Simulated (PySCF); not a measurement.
# EPR calculation, with input and output: C$_{2}$H$_{3}$ClO

C$_{2}$H$_{3}$ClO, multiplicity 3, computed with UKS B3LYP, IGLO-III on C Cl O, pcH-1 on H, non-relativistic, mean-field spin-orbit, GIAO (PySCF 2.14.0).

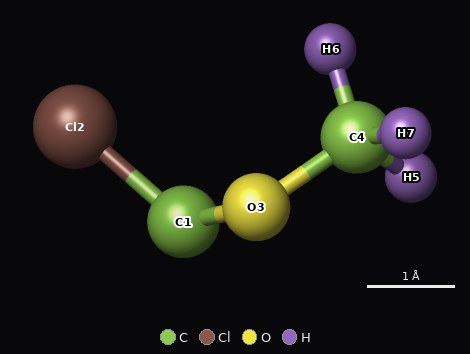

The structure (ball-and-stick view, seen at a tilt; atoms are numbered from 1 in the order of the input).

### The input
```
{"job": {"kind": "epr"}, "charge": 0, "multiplicity": 3}
C      1.123163    -0.093872    -1.053343
Cl     1.846947    -1.643563    -0.925451
O      0.669670     0.610689    -0.050485
C     -0.653910     0.324602     0.409235
H     -1.387839     0.515843    -0.387700
H     -0.720178    -0.726558     0.730889
H     -0.842662     0.988689     1.261208
```

The first line tells a small driver script what to run in PySCF; the rest is the geometry in Å.

Launched with:
```bash
OMP_NUM_THREADS=1 python <driver script> task.json out
```

### Log
```
UKS, coarse grid
  cycle   1  E = -613.33361147  |g| = 3.68e-01
  cycle   2  E = -613.22769167  |g| = 6.48e-01
  cycle   3  E = -613.37845698  |g| = 8.10e-02
  cycle   4  E = -613.38090617  |g| = 2.74e-02
  cycle   5  E = -613.38120953  |g| = 1.33e-02
  cycle   6  E = -613.38129921  |g| = 4.78e-03
  cycle   7  E = -613.38131416  |g| = 1.11e-03
  cycle   8  E = -613.38131505  |g| = 3.39e-04
UKS, final grid
  cycle   1  E = -613.38130675  |g| = 3.60e-04
  cycle   2  E = -613.38130666  |g| = 6.37e-04
  cycle   3  E = -613.38130680  |g| = 6.40e-05
  cycle   4  E = -613.38130681  |g| = 2.39e-05
E = -613.38130681 Eh   <S^2> = 2.0060 (exact 2.0000)
g shifts (ppm)      1          2          3
  rmc          -217       -217       -217
  gc             39         23        -19
  oz_so         -22       1943       2170
  total        -200       1748       1934
hyperfine (MHz)  atom isotope    a_iso     a_fc   dipolar eigenvalues
    0   13C     459.77     459.70    -66.78      0.02     66.76
    1  35Cl      34.40      34.28    -30.49      2.77     27.72
    2   17O     -61.24     -61.17    -26.86      8.53     18.33
    3   13C      46.30      46.31     -4.13     -3.66      7.79
    4    1H       1.80       1.80     -4.58     -2.84      7.42
    5    1H       2.80       2.79     -4.26     -2.24      6.50
    6    1H       0.56       0.56     -3.42     -2.25      5.67
zero-field splitting (cm-1)  D = 12.1452  E = 0.1564  (spin-spin 0.4808, spin-orbit 11.7806)
```

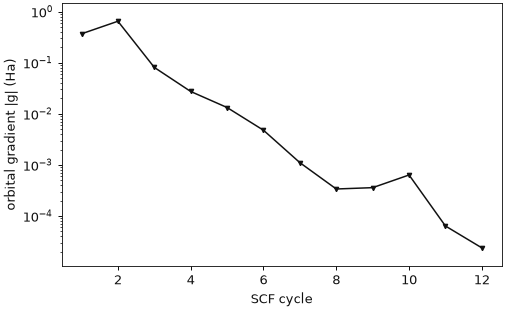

Convergence of the self-consistent field: orbital gradient |g| against the SCF cycle. All cycles printed in the log are drawn one after another.

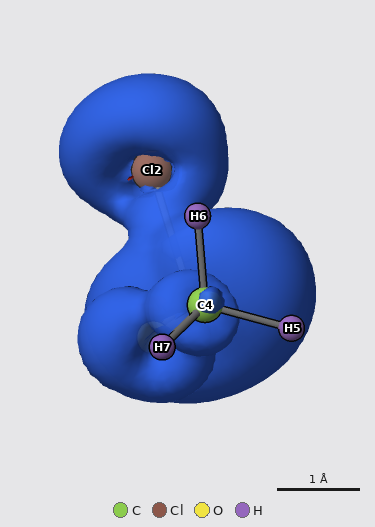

Isosurfaces of the spin density (α minus β) at +0.03 (blue) and −0.03 e/Å³ (red), seen at an oblique angle. The unpaired spin (2 electrons) lies mostly on C1 (about 1.3), Cl2 (about 0.4) and O3 (about 0.2), in electrons by Hirshfeld's partition.

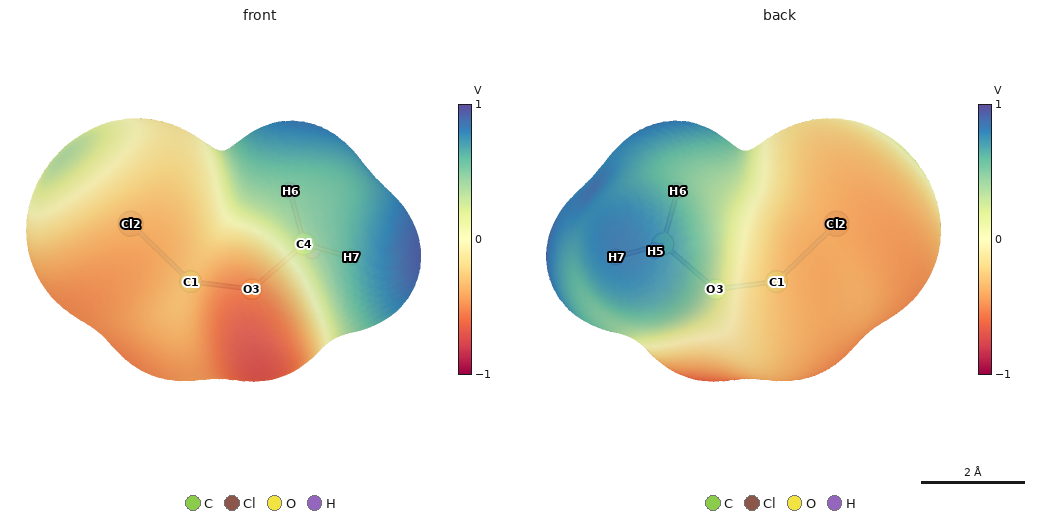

The electrostatic potential painted on the density surface at 0.001 e/bohr³, seen face on and from behind; the colour scale runs from red (negative) to blue (positive).

### Key numbers

```json
{"quantity": "outcome", "value": "converged"}
{"quantity": "total energy", "value": "−613.381307 hartree"}
{"quantity": "⟨S²⟩", "value": "2.006"}
{"quantity": "isotropic g", "value": "2.0035"}
{"quantity": "hardware", "value": "1 CPU thread, shared host"}
{"quantity": "wall time", "value": "13 s"}
{"quantity": "peak memory", "value": "0.54 GiB"}
```

Hardware used: one thread of AMD EPYC 9R45. The machine was shared with other jobs.
